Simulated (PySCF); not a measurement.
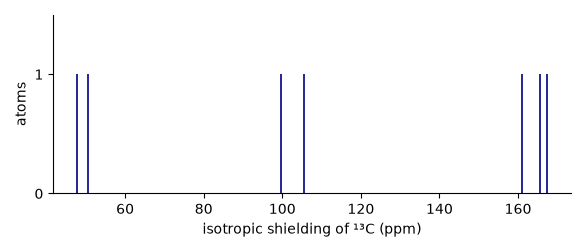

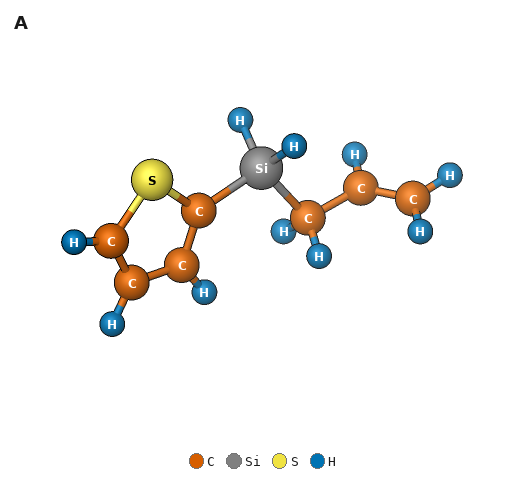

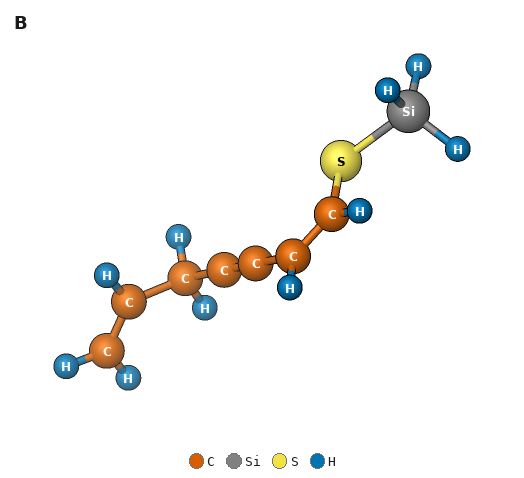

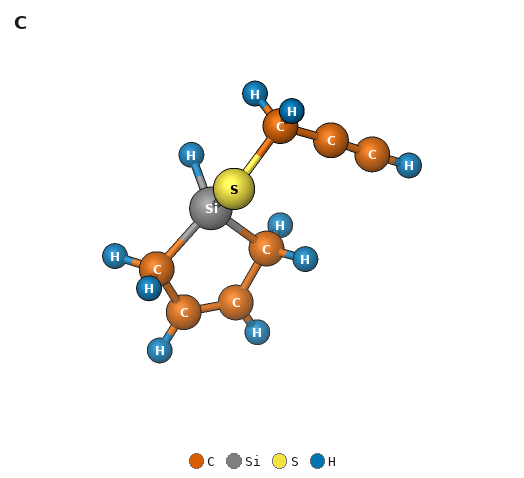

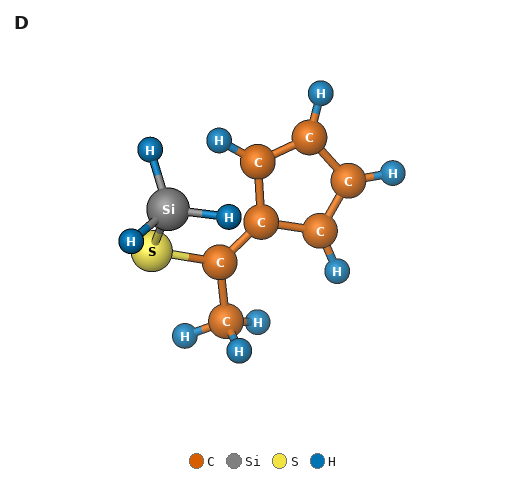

The sticks are computed shieldings of one of the molecules, for one fixed geometry (GFN2-xTB) with near-equal lines merged to their mean. Low shielding means a high chemical shift. Method: GIAO PBE0/pcSseg-1 NMR shielding, non-relativistic, gas phase (PySCF 2.14.0).

Match the spectrum to a structure.

C, `C#CCS[SiH]1CC=CC1`. Its 7 C atoms give lines at 47.7, 50.6, 99.7, 105.5, 161.0, 165.6, 167.4 ppm.

The geometry is semi-empirical. Around Si such bond lengths and angles can be off by a tenth of an ångström or more and by several degrees, and values that hang on the shape move with them.

Time and hardware: 4 timed runs behind this (PBE0/pcSseg-1 NMR shielding; inputs of 19 atoms) took 80 to 92 s of wall time each, on one thread of Arm Neoverse N1. The hosts were shared with other jobs, which can slow a run.
